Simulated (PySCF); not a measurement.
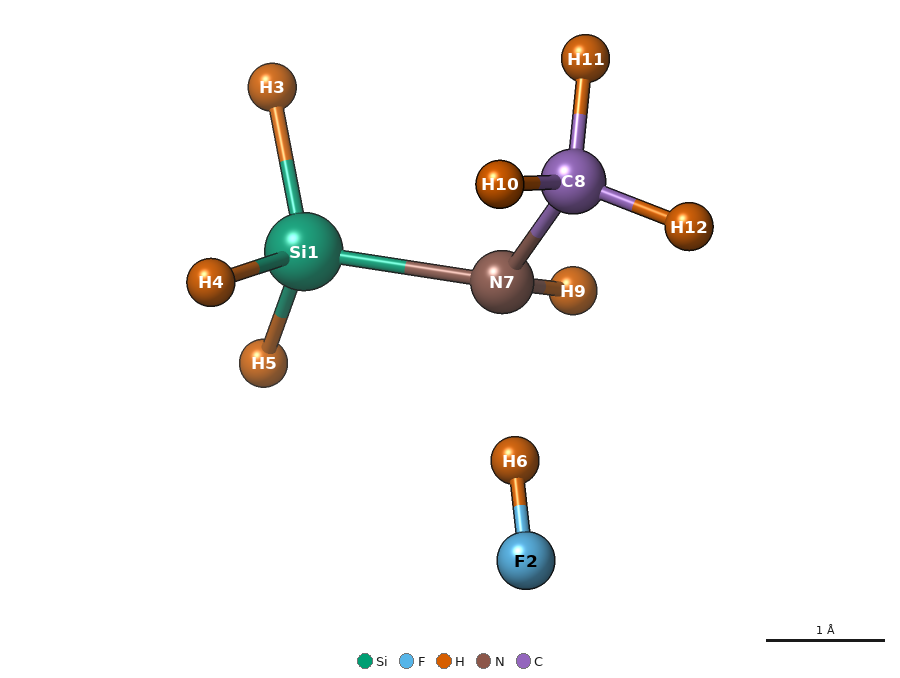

Atoms carry their numbers in the input. The computed structure is the end point of a PBE0-D4/def2-TZVP optimisation. No frequency run is at hand to confirm it as a minimum.

> Describe the coordination of atom 8.

C8 has 4 neighbours (N7 at 1.46, H10 at 1.09, H11 at 1.10, H12 at 1.09 Å); the arrangement is tetrahedral.

> How are the neighbours of atom 1 arranged?

Si1 has 4 neighbours (H3 at 1.49, H4 at 1.48, H5 at 1.48, N7 at 1.75 Å); the arrangement is tetrahedral.

A run of the PBE0-D4/def2-TZVP calculation behind this (12 atoms in its input) needed 5.4 min (wall time) on 4 threads of Arm Neoverse V1. The host was shared with other jobs.
